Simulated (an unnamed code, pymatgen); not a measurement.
## AlCl2F: calculated diffraction lines

```
sample
1.0
    5.9251618000     0.0000000000     0.0000000000
    0.0000000000     9.2465376400     0.0000000000
   -1.8800243200     0.0000000000     6.1448664300
Cl Al F
8 4 4
Direct
0.24546000 0.82067000 0.77919000
0.75454000 0.82067000 0.22081000
0.75454000 0.17933000 0.22081000
0.24546000 0.17933000 0.77919000
0.74546000 0.32067000 0.77919000
0.25454000 0.32067000 0.22081000
0.25454000 0.67933000 0.22081000
0.74546000 0.67933000 0.77919000
0.50000000 0.34352000 0.00000000
0.50000000 0.65648000 0.00000000
0.00000000 0.84352000 0.00000000
0.00000000 0.15648000 0.00000000
0.84412000 0.00000000 0.84595000
0.15588000 0.00000000 0.15405000
0.34412000 0.50000000 0.84595000
0.65588000 0.50000000 0.15405000
```

A made-up structure: cell and coordinates come from a r2SCAN relaxation of a made-up starting structure.

Predict the lines for Cu Kα1 X-rays, λ = 1.54056 Å, 10° to 50° (lines of intensity 1 or more), with isotropic B of 0.96 Å² (Cl), 0.84 Å² (Al) and 1.05 Å² (F).

| 2θ (°) | d (Å) | I | hkl |
| --- | --- | --- | --- |
| 14.402 | 6.1449 | 100.0 | 001 |
| 18.349 | 4.8311 | 30.2 | 110 |
| 19.181 | 4.6233 | 24.9 | 020 |
| 24.069 | 3.6944 | 1.1 | 021 |
| 26.131 | 3.4073 | 23.9 | 111 |
| 29.039 | 3.0724 | 13.6 | 002 |
| 30.307 | 2.9467 | 2.3 | 1 1 -2 |
| 30.616 | 2.9176 | 2.2 | 2 0 -1 |
| 31.555 | 2.8330 | 12.8 | 200 |
| 33.058 | 2.7075 | 2.5 | 130 |
| 34.245 | 2.6163 | 27.2 | 1 3 -1 |
| 35.038 | 2.5589 | 4.1 | 022 |
| 36.273 | 2.4745 | 38.3 | 2 0 -2 |
| 37.191 | 2.4155 | 4.0 | 220 |
| 38.117 | 2.3590 | 54.5 | 131 |
| 41.350 | 2.1817 | 4.0 | 2 2 -2 |
| 43.436 | 2.0816 | 3.9 | 1 1 -3 |
| 43.505 | 2.0785 | 1.9 | 221 |
| 44.180 | 2.0483 | 1.2 | 003 |
| 46.452 | 1.9532 | 8.4 | 2 0 -3 |
| 47.012 | 1.9313 | 3.5 | 3 1 -1 |
| 47.738 | 1.9036 | 11.5 | 132 |
| 49.655 | 1.8345 | 3.2 | 3 1 -2 |
| 49.710 | 1.8326 | 7.0 | 202 |

The strongest lines are 001 at 14.40°, 131 at 38.12° and 2 0 -2 at 36.27°. Calculated with pymatgen: kinematic powder X-ray diffraction, neutral independent atoms without anomalous dispersion, Lorentz-polarisation factor of an unpolarised beam without monochromator.

Intensity goes as |F|² × multiplicity × Lorentz-polarisation factor, with F = Σ f exp(−B s²) × Σ exp 2πi(hx + ky + lz) over the elements, s = sin θ/λ (f in electrons):

| hkl | s (Å⁻¹) | Cl: f·T × phase sum | Al: f·T × phase sum | F: f·T × phase sum | abs F | m | LP | I |
| --- | --- | --- | --- | --- | --- | --- | --- | --- |
| 001 | 0.081 | 15.68 × (1.46) | 11.64 × (4.00) | 8.46 × (2.27) | 88.6 | 2 | 124.3 | 100.0 |
| 2 0 -1 | 0.171 | 12.53 × (-1.91) | 9.42 × (4.00) | 6.97 × (2.19) | 29.1 | 2 | 25.9 | 2.2 |
| 220 | 0.207 | 11.31 × (5.04) | 8.73 × (-1.54) | 6.28 × (-1.51) | 34.0 | 4 | 17.0 | 4.0 |

For 001, |F| is 43 % of what all atoms in phase would give; for 2 0 -1 it is 18 %.

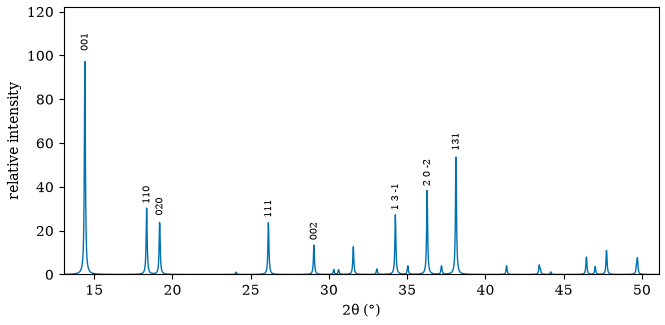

The lines, drawn with a common width; the strongest carry their indices.

Predict the lines for neutrons of λ = 1.622 Å, 0° to 55° (lines of intensity 2 or more), with isotropic B of 0.69 Å² (Cl), 0.67 Å² (Al) and 0.75 Å² (F).

| 2θ (°) | d (Å) | I | hkl |
| --- | --- | --- | --- |
| 15.168 | 6.1449 | 61.3 | 001 |
| 19.328 | 4.8311 | 20.7 | 110 |
| 20.206 | 4.6233 | 20.3 | 020 |
| 27.539 | 3.4073 | 23.2 | 111 |
| 30.610 | 3.0724 | 40.3 | 002 |
| 33.270 | 2.8330 | 40.1 | 200 |
| 36.116 | 2.6163 | 90.3 | 1 3 -1 |
| 36.955 | 2.5589 | 13.0 | 022 |
| 38.263 | 2.4745 | 68.2 | 2 0 -2 |
| 38.378 | 2.4674 | 4.1 | 2 2 -1 |
| 39.235 | 2.4155 | 13.6 | 220 |
| 40.217 | 2.3590 | 100.0 | 131 |
| 43.496 | 2.1888 | 7.5 | 1 3 -2 |
| 43.645 | 2.1817 | 6.8 | 2 2 -2 |
| 45.859 | 2.0816 | 6.4 | 1 1 -3 |
| 45.933 | 2.0785 | 3.9 | 221 |
| 46.649 | 2.0483 | 9.6 | 003 |
| 49.065 | 1.9532 | 18.9 | 2 0 -3 |
| 49.661 | 1.9313 | 6.9 | 3 1 -1 |
| 50.432 | 1.9036 | 26.1 | 132 |
| 51.988 | 1.8504 | 2.0 | 310 |
| 52.474 | 1.8345 | 7.8 | 3 1 -2 |
| 52.532 | 1.8326 | 16.5 | 202 |
| 53.583 | 1.7992 | 2.5 | 2 2 -3 |

The strongest lines are 131 at 40.22°, 1 3 -1 at 36.12° and 2 0 -2 at 38.26°. These are simulated lines (pymatgen; kinematic powder neutron diffraction, constant wavelength, bound coherent scattering lengths of natural elements, Lorentz factor 1/(sin² θ cos θ), nuclear scattering alone).

Intensity goes as |F|² × multiplicity × Lorentz factor, with F = Σ b exp(−B s²) × Σ exp 2πi(hx + ky + lz) over the elements, s = sin θ/λ (b in fm):

| hkl | s (Å⁻¹) | Cl: b·T × phase sum | Al: b·T × phase sum | F: b·T × phase sum | abs F | m | L | I |
| --- | --- | --- | --- | --- | --- | --- | --- | --- |
| 131 | 0.212 | 9.28 × (-7.68) | 3.35 × (-3.93) | 5.47 × (-1.47) | 92.5 | 4 | 9.0 | 100.0 |
| 220 | 0.207 | 9.30 × (5.04) | 3.35 × (-1.54) | 5.48 × (-1.51) | 33.4 | 4 | 9.4 | 13.6 |
| 002 | 0.163 | 9.40 × (-7.47) | 3.39 × (4.00) | 5.54 × (-1.43) | 64.6 | 2 | 14.9 | 40.3 |

For 131, |F| is 84 % of what all atoms in phase would give; for 220 it is 30 %.

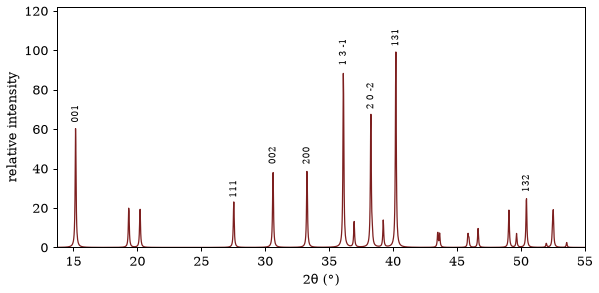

The lines, drawn with a common width; the strongest carry their indices.

Scattering powers: Cl Z = 17, b = 9.577 fm, Al Z = 13, b = 3.449 fm and F Z = 9, b = 5.654 fm.

What the underlying runs cost (AlCl2F), all on 4 threads of AMD EPYC 9B45 (Zen 5), shared host:

| program | run | level | atoms | k-mesh | cutoff | wall time |
| --- | --- | --- | --- | --- | --- | --- |
| pymatgen | X-ray powder pattern | – | – | – | – | 0.87 s |
| pymatgen | neutron powder pattern | – | – | – | – | 0.85 s |
| unnamed code | cell relaxation | r2SCAN | 8 | 6×6×5 | 500 eV | 29 s |

[Logs are printed without paths, hosts, clocks, repeated set-up lines and the standing remarks that a program may print on its own settings, such as how far it seeks lower states.]

[A formula made up here can match a known compound.]
